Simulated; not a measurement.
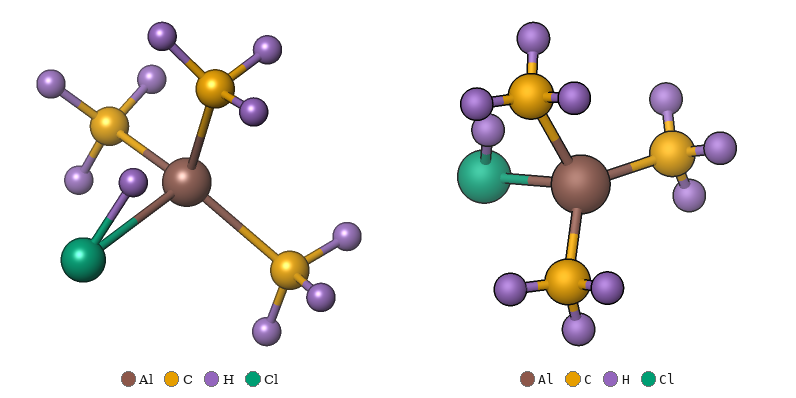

The picture comes from a calculation with the program.

Both panels show the same species.

Geometry: start.

### What is the molecular formula?

C₃H₁₀AlCl, 15 atoms: 3 carbon, 10 hydrogen, 1 aluminium and 1 chlorine.

### Count the bonded pairs by element.

9 C–H, 3 C–Al, 1 Cl–H, 1 Al–Cl. Sticks follow a distance rule.

The PBE0-D4/def2-SVP run behind this (15 atoms in its input) needed 79 s (wall time) on 8 threads of Arm Neoverse V1. The host was shared, so the time is rough. The program was a development build.
